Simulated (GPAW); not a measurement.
## Atomisation calculation of SiF3

The run: atomisation calculation of SiF3, multiplicity 2. Method and program: RPBE/plane waves, UKS, scalar-relativistic datasets (GPAW 26.7.0).

The geometry comes from this level: GFN2-xTB.

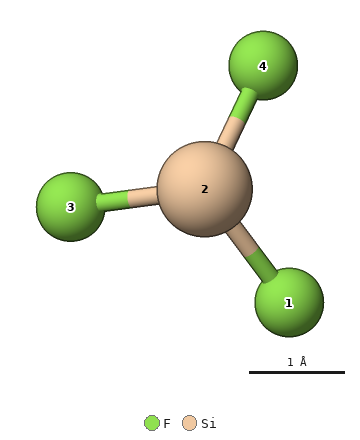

*The input geometry (ball-and-stick view, seen on its broad side; atoms are numbered from 1 in the order of the input).*

Bond lengths as drawn: F–Si 1.59 Å.

Input (molecule_atomise.py):
```python
from ase import Atoms
from ase.io.zmatrix import parse_zmatrix
from gpaw import GPAW, PW

zmat = """
F
Si 1 r2
F 2 r3 1 a3
F 2 r4 1 a4 3 d4
"""
values = dict(r2=1.590252, r3=1.590274, a3=104.5386, r4=1.590329, a4=104.31056, d4=-109.43929)
atoms = parse_zmatrix(zmat, defs=values)
atoms.center(vacuum=4.5)
atoms.set_initial_magnetic_moments([0.25, 0.25, 0.25, 0.25])

dft = GPAW(mode={'name': 'pw', 'ecut': 400},
           maxiter=100,
           occupations={'name': 'fermi-dirac', 'width': 0.01, 'fixmagmom': True},
           xc='RPBE',
           symmetry='off',
           txt='-')
atoms.calc = dft

e = atoms.get_potential_energy()
e_mol = {'RPBE': e}

e_atom = {}
for symbol in sorted(set(atoms.symbols)):
    atom = Atoms(symbol, cell=atoms.cell, pbc=atoms.pbc)
    atom.center()
    atom.calc = GPAW(mode=PW(400),
                     xc='RPBE',
                     maxiter=150,
                     symmetry='off',
                     hund=True,
                     txt=f'{symbol}_atom.txt')
    e = atom.get_potential_energy()
    e_atom[symbol] = {'RPBE': e}

atomisation = {xc: sum(e_atom[x][xc] for x in atoms.symbols) - e_mol[xc] for xc in e_mol}
for xc, de in atomisation.items():
    print(f'{xc:32} {de:9.3f} eV')
```

Command:
```bash
python3 -u molecule_atomise.py | tee molecule_atomise.out
```

The program's output:
```
__  _  _
 | _ |_)|_||  |
 |__||  | ||/\| - 26.7.0

units:  Angstrom and eV
cores:  1
OpenMP: False

Versions:
  Python: 3.12.14
  ASE:    3.29.0
  Numpy:  2.5.5
  Scipy:  1.18.1
  Libxc:  7.0.0

Input parameters:
  mode=PW(ecut=400),
  maxiter=100,
  occupations=Occupations(name='fermi-dirac', width=0.01, fixmagmom=True),
  symmetry=Symmetry(point_group=False, time_reversal=False),
  xc=XC(name='RPBE')

Diagonalizing LCAO Hamiltonian
Converting LCAO to pw mode
        .--------------------------.
       /|                          |
      / |                          |
     /  |                          |
    /   |                          |
   /    |                          |
  /     |                          |
 *      |                          |
 |      |            F             |
 |      |      F   Si              |
 |      |                          |
 |      |                          |
 |      |           F              |
 |      .--------------------------.
 |     /                          /
 |    /                          /
 |   /                          /
 |  /                          /
 | /                          /
 |/                          /
 *--------------------------*

Atoms  # Å, Bohr magnetons
|   | symbol |        x |        y |        z |    initial magnetic moments |
|---|--------|----------|----------|----------|-----------------------------|
| 0 |      F | 4.500000 | 5.012851 | 5.953137 | ( 0.0000,  0.0000,  0.2500) |
| 1 |     Si | 6.090252 | 5.012851 | 5.953137 | ( 0.0000,  0.0000,  0.2500) |
| 2 |      F | 6.489462 | 6.552202 | 5.953137 | ( 0.0000,  0.0000,  0.2500) |
| 3 |      F | 6.483346 | 4.500000 | 4.500000 | ( 0.0000,  0.0000,  0.2500) |

Unit cell  # Å
| periodic |         x |         y |         z |   lengths |    angles |
|----------|-----------|-----------|-----------|-----------|-----------|
|       no | 10.989462 |  0.000000 |  0.000000 | 10.989462 | 90.000000 |
|       no |  0.000000 | 11.052202 |  0.000000 | 11.052202 | 90.000000 |
|       no |  0.000000 |  0.000000 | 10.453137 | 10.453137 | 90.000000 |

Number of symmetries: 1
Symmetry operations  # r_c * U_cc + t_c -> r_c
|   | kind |            matrix            |
|---|------|------------------------------|
| 0 |  E   |  1, 0, 0,  0, 1, 0,  0, 0, 1 |

BZ-sampling:
  Number of BZ points: 1
  Number of IBZ points: 1

  Monkhorst-Pack size: [1, 1, 1]
  Monkhorst-Pack shift: [0, 0, 0]

K-points  # in reciprocal-cell coordinates
|   |                                coordinates |     weight |
|---|--------------------------------------------|------------|
| 0 | (  0.00000000,   0.00000000,   0.00000000) | 1.00000000 |

Plane wave coefficients: 11525
Cutoff: 400.0 eV

Spin-components: 2 (collinear spins)
Bands:           16
Projectors:      20
Spin-degeneracy: 1
Datatype:        float64

  Storage: CPU
  Wave functions: 5_900_800 bytes (5_900_800 per core)
  Projectors: 4_241_200 bytes (4_241_200 per core)

Parallelization:
  kpt:    1
  domain: 1
  band:   1

Density:
  Valence electrons: 25.0
  Components: 2
  Grid points: [54 54 49]
  Charge: 0.0  # |e|

Potential:
  Grid points: [54 54 49]

species:
  F:
    name:    Fluorine
    Z:       9.0
    valence: 7
    core:    2
    charge:  0.0  # [|e|]
    file:    F.RPBE.gz
    compensation charges:
      type: gauss
      rc: 0.20  # [Å]
      lmax: 2
    cutoffs:
      filter: 1.14  # [Å]
      core: 0.74  # [Å]
    projectors
    | kind |    occ | energy [eV] | rcut [Å] |
    |------|--------|-------------|----------|
    |   2s |  2.000 |     -29.979 |    0.635 |
    |   2p |  5.000 |     -11.057 |    0.635 |
    |    s |        |      -2.768 |    0.635 |
    |    p |        |      16.154 |    0.635 |
    |    d |        |       0.000 |    0.635 |

    Using partial waves for F as LCAO basis

  Si:
    name:    Silicon
    Z:       14.0
    valence: 4
    core:    10
    charge:  0.0  # [|e|]
    file:    Si.RPBE.gz
    compensation charges:
      type: gauss
      rc: 0.33  # [Å]
      lmax: 2
    cutoffs:
      filter: 1.86  # [Å]
      core: 2.06  # [Å]
    projectors
    | kind |    occ | energy [eV] | rcut [Å] |
    |------|--------|-------------|----------|
    |   3s |  2.000 |     -10.793 |    1.058 |
    |   3p |  2.000 |      -4.075 |    1.058 |
    |    s |        |      16.418 |    1.058 |
    |    p |        |      23.136 |    1.058 |
    |    d |        |       0.000 |    1.058 |

    Using partial waves for Si as LCAO basis

Reference energy: -16038.929055  # eV

eigensolver:
  PPCG
  Converge bands: occupied
  niter=2

density mixing:
  MSR1-Mixer
  Pratt-step length: 0.05
  Maximum mixing coefficient: 0.75
  Old densities: 10
  SVD Regularization: 0.005
  Good broyden scale: 1.0
  Trust region scale: 1.0
  Backstep threshold: 4.0
  History deletion threshold: 6.0
  Fourier metric: weight=20.0, sigma=0.015

occupation numbers:
  Fixed magnetic moment: 1.000
  Fermi-Dirac:
    width: 0.0100  # eV

poisson solver:
  ecut: 3200.0  # eV

xc functional:
  name: RPBE with 2 nearest neighbor stencil

Initialization done in: 3.141 s

convergence criteria:
- Maximum [total energy] change in last 3 cyles: 0.0005 eV / valence electron
- Maximum integral of absolute [dens]ity change: 0.0001 electrons / valence electron
- Maximum integral of absolute [eigenst]ate change: 4e-08 eV^2 / valence electron
maximum number of iterations: 100

SCF iterations
|iter     |     time |      energy | eigst |  dens |  magmom |
|---------|----------|-------------|-------|-------|---------|
|iter:   1| 00:00:04 |  -16.923672 | -0.10 |       |  +0.9969|
|iter:   2| 00:00:05 |  -16.668964 | -1.91 | -0.81 |  +0.9971|
|iter:   3| 00:00:08 |  -16.120894 | -0.83 | -0.85 |  +0.9988|
|iter:   4| 00:00:10 |  -16.216818 | -2.41 | -1.30 |  +0.9994|
|iter:   5| 00:00:13 |  -16.256710 | -2.81 | -1.59 |  +1.0000|
|iter:   6| 00:00:15 |  -16.257176 | -4.25 | -2.44 |  +1.0000|
|iter:   7| 00:00:18 |  -16.256957c| -5.37 | -2.92 |  +1.0000|
|iter:   8| 00:00:20 |  -16.256916c| -6.20 | -3.60 |  +1.0000|
|iter:   9| 00:00:22 |  -16.256912c| -6.93 | -3.93 |  +1.0000|
|iter:  10| 00:00:25 |  -16.256925c| -8.00c| -4.27c|  +1.0000|

Converged in 10 steps
SCF loop duration: 21.752 s (2.175 s/step)
Energy contributions relative to reference atoms: (reference = -16038.929055)

Energy contributions:
  Kinetic:           5.715847
  Coulomb:          -2.614371
  Zero:              0.587465
  External:          0.000000
  Xc:              -19.945866
  Entropy:          -0.000000
  Spinorbit:         0.000000
  ----------------------------
  Free energy:     -16.256925
  Extrapolated:    -16.256925

dipole moment: (0.132726, -0.169529, 0.241835)  # |e|*Ang

Total magnetic moment: (0.000000, 0.000000, 1.000000)

Local magnetic moments
|        x |        y |        z |
|----------|----------|----------|
| 0.000000 | 0.000000 | 0.050895 |  # F    0
| 0.000000 | 0.000000 | 0.311475 |  # Si   1
| 0.000000 | 0.000000 | 0.050990 |  # F    2
| 0.000000 | 0.000000 | 0.050436 |  # F    3

Fermi levels: -1.761, -5.758
Eigenvalues  # (at kpt = [0.000, 0.000, 0.000])
| band index |      eig [eV] | occ [0-1] |      eig [eV] | occ [0-1] |
|------------|---------------|-----------|---------------|-----------|
|          0 |       -30.941 |     1.000 |       -30.821 |     1.000 |
|        ... |               |           |               |           |
|          5 |       -12.360 |     1.000 |       -12.205 |     1.000 |
|          6 |       -11.647 |     1.000 |       -11.388 |     1.000 |
|          7 |       -10.939 |     1.000 |       -10.844 |     1.000 |
|          8 |       -10.934 |     1.000 |       -10.842 |     1.000 |
|          9 |       -10.204 |     1.000 |       -10.125 |     1.000 |
|         10 |       -10.200 |     1.000 |       -10.121 |     1.000 |
|         11 |        -9.779 |     1.000 |        -9.733 |     1.000 |
|         12 |        -6.590 |     1.000 |        -4.342 |     0.000 |
|         13 |        -0.412 |     0.000 |        -0.084 |     0.000 |
|         14 |        -0.404 |     0.000 |         0.311 |     0.000 |
|         15 |        -0.279 |     0.000 |         0.326 |     0.000 |

Gap: 3.930 eV
Transition (v -> c):
  (s=1, k=0, n=12, [0.00, 0.00, 0.00]) -> (s=0, k=0, n=13, [0.00, 0.00, 0.00])
No difference between direct/indirect transitions
vacuum-level: 0.335  # V
RPBE                                16.688 eV
```

Summary:

```json
{"quantity": "outcome", "value": "converged"}
{"quantity": "energy relative to the program's reference atoms", "value": "−16.2569 eV"}
{"quantity": "atomisation energy", "value": "16.688 eV"}
{"quantity": "dipole moment", "value": "1.56 D"}
{"quantity": "hardware", "value": "1 thread of Intel Xeon @ 2.70GHz, 189 GiB of memory available, shared host"}
{"quantity": "wall time", "value": "60 s"}
{"quantity": "peak memory", "value": "0.67 GiB"}
```
